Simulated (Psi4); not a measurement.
Energy and gradient calculation of Si2H5Cl

System: Si2H5Cl.
Method: TPSSh/def2-SVP, RKS (Psi4 1.11).

The geometry comes from this level: PBE0-D4/def2-TZVP.

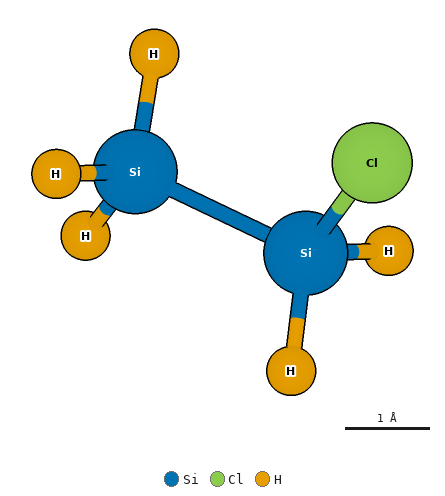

The structure as given in the input (ball-and-stick view, seen at a tilt).

## Input file (clh5si2.py)
```python
import psi4

psi4.set_memory(1600000000)
psi4.set_num_threads(1)
psi4.core.set_output_file('run.log', False)

molecule = psi4.geometry("""
0 1
Si    -0.706500     0.881800    -0.390300
Si     0.573400    -0.938800     0.325900
Cl     2.431600    -0.252900     0.908000
H     -2.053000     0.410100    -0.813000
H     -0.034300     1.540700    -1.540000
H     -0.854500     1.855700     0.722100
H     -0.041800    -1.622800     1.491400
H      0.777200    -1.930900    -0.759900
symmetry c1
""")

psi4.set_options({
    'basis': 'def2-SVP',
    'reference': 'rks',
    'scf_type': 'df',
    'scf_initial_accelerator': 'ediis',
})

e = psi4.gradient("tpssh", molecule=molecule)
print('gradient / Eh bohr^-1')
print(e.np.round(6))
```

Run on 1 thread of Intel Xeon (Sapphire Rapids), 16 GiB of memory available, shared host.

Launch command:
```bash
python clh5si2.py
```

## The program's output
```
gradient() will perform analytic gradient computation.

   => Loading Basis Set <=

    Name: DEF2-SVP
    Role: ORBITAL
    Keyword: BASIS

         ---------------------------------------------------------
                                   SCF
                              RKS Reference
                        1 Threads,   1525 MiB Core
         ---------------------------------------------------------

  ==> Geometry <==

    Molecular point group: c1
    Full point group: C1

    Geometry (in Angstrom), charge = 0, multiplicity = 1:

       Center              X                  Y                   Z               Mass
    ------------   -----------------  -----------------  -----------------  -----------------
         SI          -1.530607536890     0.987920625157    -0.692957484296    27.976926534650
         SI          -0.250707536890    -0.832679374843     0.023242515704    27.976926534650
         CL           1.607492463110    -0.146779374843     0.605342515704    34.968852682000
         H           -2.877107536890     0.516220625157    -1.115657484296     1.007825032230
         H           -0.858407536890     1.646820625157    -1.842657484296     1.007825032230
         H           -1.678607536890     1.961820625157     0.419442515704     1.007825032230
         H           -0.865907536890    -1.516679374843     1.188742515704     1.007825032230
         H           -0.046907536890    -1.824779374843    -1.062557484296     1.007825032230

  Running in c1 symmetry.

  Rotational constants: A =      0.35916  B =      0.07559  C =      0.06531 [cm^-1]
  Rotational constants: A =  10767.33381  B =   2266.20699  C =   1957.86161 [MHz]
  Nuclear repulsion =  191.508261788930213

  Charge       = 0
  Multiplicity = 1
  Electrons    = 50
  Nalpha       = 25
  Nbeta        = 25

  ==> Algorithm <==

  SCF Algorithm Type is DF.
  DIIS enabled.
  MOM disabled.
  Fractional occupation disabled.
  Guess Type is SAD.
  Energy threshold   = 1.00e-08
  Density threshold  = 1.00e-08
  Integral threshold = 1.00e-12

  ==> Primary Basis <==

  Basis Set: DEF2-SVP
    Blend: DEF2-SVP
    Number of shells: 39
    Number of basis functions: 79
    Number of Cartesian functions: 82
    Spherical Harmonics?: true
    Max angular momentum: 2

  ==> DFT Potential <==

   => LibXC <=

    Version 7.1.2

   => Composite Functional: TPSSH <=

    TPSSh Hyb-GGA Exchange-Correlation Functional

    Deriv               =              1
    GGA                 =           TRUE
    Meta                =           TRUE

    Exchange Hybrid     =           TRUE
    MP2 Hybrid          =          FALSE

   => Exchange Functionals <=

    0.9000   Tao, Perdew, Staroverov & Scuseria

   => Exact (HF) Exchange <=

    0.1000               HF

   => Correlation Functionals <=

    1.0000   Tao, Perdew, Staroverov & Scuseria

   => LibXC Density Thresholds  <==

    XC_HYB_MGGA_XC_TPSSH:  1.00E-15

   => Molecular Quadrature <=

    Radial Scheme          =       TREUTLER
    Pruning Scheme         =           NONE
    Nuclear Scheme         =       TREUTLER

    Blocking Scheme        =         OCTREE
    BS radius alpha        =              1
    Pruning alpha          =              1
    Radial Points          =             75
    Spherical Points       =            302
    Total Points           =         171954
    Total Blocks           =           1356
    Max Points             =            256
    Max Functions          =             77
    Weights Tolerance      =       1.00E-15

   => Loading Basis Set <=

    Name: (DEF2-SVP AUX)
    Role: JKFIT
    Keyword: DF_BASIS_SCF

  ==> Integral Setup <==

  DFHelper Memory: AOs need 0.024 GiB; user supplied 0.391 GiB.
  SCF_SUBTYPE=INCORE selected. In-core MEM_DF algorithm will be used.
  Using in-core AOs.

  ==> MemDFJK: Density-Fitted J/K Matrices <==

    J tasked:                   Yes
    K tasked:                   Yes
    wK tasked:                   No
    Memory [MiB]:               400
    Algorithm:                 Core
    Schwarz Cutoff:           1E-12
    Mask sparsity (%):       3.1405
    Fitting Condition:        1E-10

   => Auxiliary Basis Set <=

  Basis Set: (DEF2-SVP AUX)
    Blend: DEF2-UNIVERSAL-JKFIT
    Number of shells: 144
    Number of basis functions: 474
    Number of Cartesian functions: 565
    Spherical Harmonics?: true
    Max angular momentum: 4

  Cached 100.0% of DFT collocation blocks in 0.727 [GiB].

  Minimum eigenvalue in the overlap matrix is 5.2030532277E-03.
  Reciprocal condition number of the overlap matrix is 1.1794257262E-03.
    Using symmetric orthogonalization.

  ==> Pre-Iterations <==

  SCF Guess: Superposition of Atomic Densities via on-the-fly atomic UHF (no occupation information).

   -------------------------
    Irrep   Nso     Nmo
   -------------------------
     A         79      79
   -------------------------
    Total      79      79
   -------------------------

  ==> Iterations <==

                           Total Energy        Delta E     RMS |[F,P]|

   @DF-RKS iter SAD: -1041.60443336111666   -1.04160e+03   0.00000e+00
   @DF-RKS iter   1: -1041.91913033499804   -3.14697e-01   3.02317e-03 EDIIS/DIIS
   @DF-RKS iter   2: -1041.94405006159627   -2.49197e-02   1.92587e-03 EDIIS/DIIS
   @DF-RKS iter   3: -1041.95879457064279   -1.47445e-02   3.38030e-04 EDIIS/DIIS
   @DF-RKS iter   4: -1041.95926540448818   -4.70834e-04   9.45105e-05 DIIS
   @DF-RKS iter   5: -1041.95929979222183   -3.43877e-05   1.85678e-05 DIIS
   @DF-RKS iter   6: -1041.95930129644103   -1.50422e-06   3.89095e-06 DIIS
   @DF-RKS iter   7: -1041.95930136592142   -6.94804e-08   6.79409e-07 DIIS
   @DF-RKS iter   8: -1041.95930136806464   -2.14322e-09   1.01381e-07 DIIS
   @DF-RKS iter   9: -1041.95930136810784   -4.32010e-11   3.87432e-08 DIIS
   @DF-RKS iter  10: -1041.95930136811307   -5.22959e-12   3.03127e-09 DIIS
  Energy and wave function converged.

  ==> Post-Iterations <==

   Electrons on quadrature grid:
      Ntotal   =   50.0000067948 ; deviation = 6.795e-06

    Orbital Energies [Eh]
    ---------------------

    Doubly Occupied:

       1A   -101.346656     2A    -66.013520     3A    -65.980949
       4A     -9.374348     5A     -7.127506     6A     -7.120618
       7A     -7.120603     8A     -5.255582     9A     -5.227119
      10A     -3.609292    11A     -3.605097    12A     -3.605059
      13A     -3.578080    14A     -3.577730    15A     -3.577614
      16A     -0.802823    17A     -0.557864    18A     -0.497407
      19A     -0.382032    20A     -0.377718    21A     -0.350897
      22A     -0.346612    23A     -0.338935    24A     -0.301016
      25A     -0.279627

    Virtual:

      26A     -0.024606    27A     -0.000653    28A      0.023993
      29A      0.055090    30A      0.056258    31A      0.072989
      32A      0.075974    33A      0.199306    34A      0.273053
      35A      0.285402    36A      0.290465    37A      0.300349
      38A      0.321326    39A      0.330269    40A      0.340660
      41A      0.348807    42A      0.474557    43A      0.482234
      44A      0.494069    45A      0.525874    46A      0.532319
      47A      0.558114    48A      0.573674    49A      0.576732
      50A      0.607569    51A      0.636478    52A      0.741186
      53A      0.748820    54A      0.783294    55A      0.793233
      56A      0.827328    57A      0.904988    58A      0.912461
      59A      0.947497    60A      0.965418    61A      0.985201
      62A      0.996239    63A      1.010159    64A      1.329669
      65A      1.389801    66A      1.472215    67A      1.522836
      68A      1.529133    69A      1.612511    70A      1.647092
      71A      1.678095    72A      1.740944    73A      1.752597
      74A      1.754224    75A      1.992891    76A      2.061186
      77A      2.179313    78A      2.214312    79A      2.245351

    Final Occupation by Irrep:
              A
    DOCC [    25 ]
    NA   [    25 ]
    NB   [    25 ]

  @DF-RKS Final Energy: -1041.95930136811307

   => Energetics <=

    Nuclear Repulsion Energy =            191.5082617889302128
    One-Electron Energy =               -1821.9485470482923120
    Two-Electron Energy =                 653.5008373456166737
    DFT Exchange-Correlation Energy =     -65.0198534543676345
    Empirical Dispersion Energy =           0.0000000000000000
    VV10 Nonlocal Energy =                  0.0000000000000000
    Total Energy =                      -1041.9593013681130742

Computation Completed

Properties will be evaluated at   0.000000,   0.000000,   0.000000 [a0]

Properties computed using the SCF density matrix

 Multipole Moments:

 ------------------------------------------------------------------------------------
     Multipole            Electronic (a.u.)      Nuclear  (a.u.)        Total (a.u.)
 ------------------------------------------------------------------------------------

 L = 1.  Multiply by 2.5417464519 to convert [e a0] to [Debye]
 Dipole X            :          6.9356575           -7.4416977           -0.5060403
 Dipole Y            :         -0.9709105            0.8721677           -0.0987429
 Dipole Z            :          2.6603915           -2.8305720           -0.1701806
 Magnitude           :                                                    0.5429441

 ------------------------------------------------------------------------------------

	total time  =         10 seconds =       0.17 minutes

         ------------------------------------------------------------
                                   SCF GRAD
         ------------------------------------------------------------

  ==> Geometry <==

    Molecular point group: c1
    Full point group: C1

    Geometry (in Angstrom), charge = 0, multiplicity = 1:

       Center              X                  Y                   Z               Mass
    ------------   -----------------  -----------------  -----------------  -----------------
         SI          -1.530607536890     0.987920625157    -0.692957484296    27.976926534650
         SI          -0.250707536890    -0.832679374843     0.023242515704    27.976926534650
         CL           1.607492463110    -0.146779374843     0.605342515704    34.968852682000
         H           -2.877107536890     0.516220625157    -1.115657484296     1.007825032230
         H           -0.858407536890     1.646820625157    -1.842657484296     1.007825032230
         H           -1.678607536890     1.961820625157     0.419442515704     1.007825032230
         H           -0.865907536890    -1.516679374843     1.188742515704     1.007825032230
         H           -0.046907536890    -1.824779374843    -1.062557484296     1.007825032230

  Nuclear repulsion =  191.508261788930213

  ==> Basis Set <==

  Basis Set: DEF2-SVP
    Blend: DEF2-SVP
    Number of shells: 39
    Number of basis functions: 79
    Number of Cartesian functions: 82
    Spherical Harmonics?: true
    Max angular momentum: 2

  ==> DFJKGrad: Density-Fitted SCF Gradients <==

    Gradient:                    1
    J tasked:                  Yes
    K tasked:                  Yes
    wK tasked:                  No
    Integrals threads:           1
    Memory [MiB]:             1144
    Schwarz Cutoff:          1E-12
    Fitting Condition:       1E-10

   => Auxiliary Basis Set <=

  Basis Set: (DEF2-SVP AUX)
    Blend: DEF2-UNIVERSAL-JKFIT
    Number of shells: 144
    Number of basis functions: 474
    Number of Cartesian functions: 565
    Spherical Harmonics?: true
    Max angular momentum: 4

  ==> DFT Potential <==

   => LibXC <=

    Version 7.1.2

   => Composite Functional: TPSSH <=

    TPSSh Hyb-GGA Exchange-Correlation Functional

    Deriv               =              1
    GGA                 =           TRUE
    Meta                =           TRUE

    Exchange Hybrid     =           TRUE
    MP2 Hybrid          =          FALSE

   => Exchange Functionals <=

    0.9000   Tao, Perdew, Staroverov & Scuseria

   => Exact (HF) Exchange <=

    0.1000               HF

   => Correlation Functionals <=

    1.0000   Tao, Perdew, Staroverov & Scuseria

   => LibXC Density Thresholds  <==

    XC_HYB_MGGA_XC_TPSSH:  1.00E-15

   => Molecular Quadrature <=

    Radial Scheme          =       TREUTLER
    Pruning Scheme         =           NONE
    Nuclear Scheme         =       TREUTLER

    Blocking Scheme        =         OCTREE
    BS radius alpha        =              1
    Pruning alpha          =              1
    Radial Points          =             75
    Spherical Points       =            302
    Total Points           =         171954
    Total Blocks           =           1356
    Max Points             =            256
    Max Functions          =             77
    Weights Tolerance      =       1.00E-15

  -Total Gradient:
     Atom            X                  Y                   Z
    ------   -----------------  -----------------  -----------------
       1        0.000542035564    -0.000578647930     0.000280738270
       2        0.004714630227     0.003914211966     0.001184776537
       3       -0.007993374923    -0.003388624657    -0.002443416783
       4        0.001054488138    -0.000003623481     0.000380419647
       5       -0.000300081522    -0.000586603715     0.000731240628
       6        0.000177226097    -0.000750959307    -0.000591198532
       7        0.001030290070     0.000635976577    -0.000363281413
       8        0.000616730882     0.000802886498     0.000757346248

	total time  =          2 seconds =       0.03 minutes
```

## Standard output
```
gradient / Eh bohr^-1
[[ 5.420e-04 -5.790e-04  2.810e-04]
 [ 4.715e-03  3.914e-03  1.185e-03]
 [-7.993e-03 -3.389e-03 -2.443e-03]
 [ 1.054e-03 -4.000e-06  3.800e-04]
 [-3.000e-04 -5.870e-04  7.310e-04]
 [ 1.770e-04 -7.510e-04 -5.910e-04]
 [ 1.030e-03  6.360e-04 -3.630e-04]
 [ 6.170e-04  8.030e-04  7.570e-04]]
```

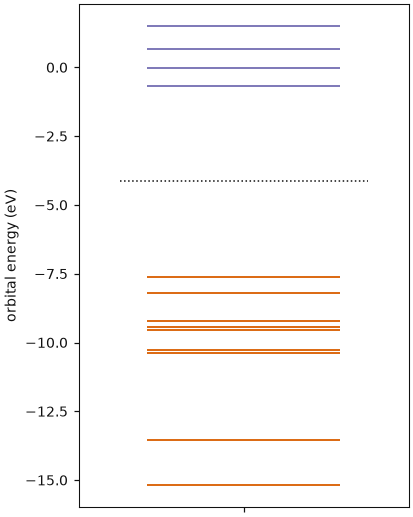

Orbital energies near the frontier; the dotted line parts filled from empty levels, and levels within 0.02 eV of each other stand side by side. Highest filled −7.61 eV, lowest empty −0.67 eV, 6.94 eV apart.

## Results in brief

| quantity | value |
| --- | --- |
| outcome | converged |
| total energy | −1041.959301 hartree |
| basis functions | 79 |
| largest force | 0.464 eV/Å |
| HOMO | −7.61 eV |
| LUMO | −0.67 eV |
| dipole moment | 1.38 D |
| wall time | 14 s |
| peak memory | 0.98 GiB |
